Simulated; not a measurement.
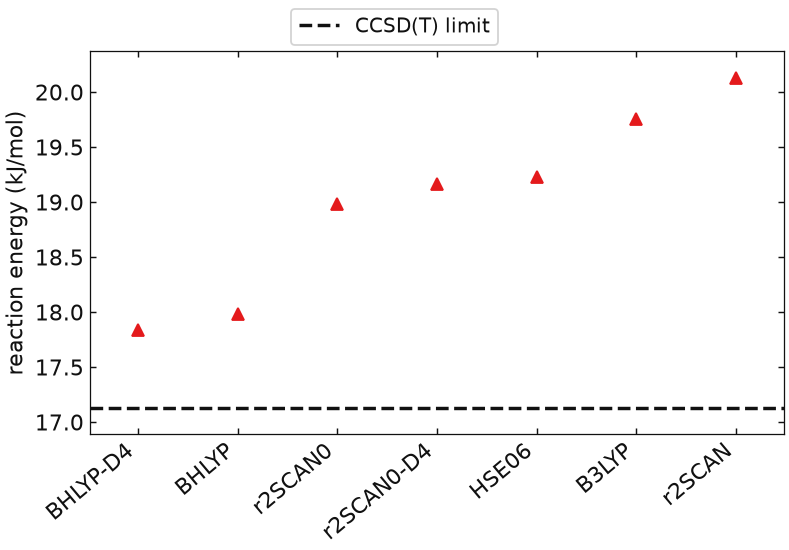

Electronic reaction energy of CH₆BNS (BNCS) + SiNH₅ (N[SiH3]) → BSiNH₆ (BN[SiH3]) + CH₅NS (NCS) (SMILES in brackets) at several levels (functionals in def2-TZVPP unless a basis is named), isolated molecules at PBE0-D4 triple-zeta geometries, minima by their frequencies, no zero-point or thermal terms. The line is frozen-core CCSD(T) at the basis limit (MP2 extrapolated from triple and quadruple zeta, plus CCSD(T) less MP2 in a smaller set). No dispersion term is added to BHLYP, r2SCAN0, HSE06, B3LYP and r2SCAN.

### Which level comes closest to the line (CCSD(T) limit), and which misses most?

Closest BHLYP-D4 (17.8 kJ/mol), against 17.1 kJ/mol; farthest r2SCAN (20.1 kJ/mol).

### Give the values.

| level | kJ/mol | less CCSD(T) limit |
| --- | --- | --- |
| BHLYP-D4 | 17.8 | 0.7 |
| BHLYP | 18.0 | 0.9 |
| r2SCAN0 | 19.0 | 1.9 |
| r2SCAN0-D4 | 19.2 | 2.0 |
| HSE06 | 19.2 | 2.1 |
| B3LYP | 19.8 | 2.6 |
| r2SCAN | 20.1 | 3.0 |
| CCSD(T) limit | 17.1 | 0.0 |

Known limits of this run: one conformer of each flexible molecule.
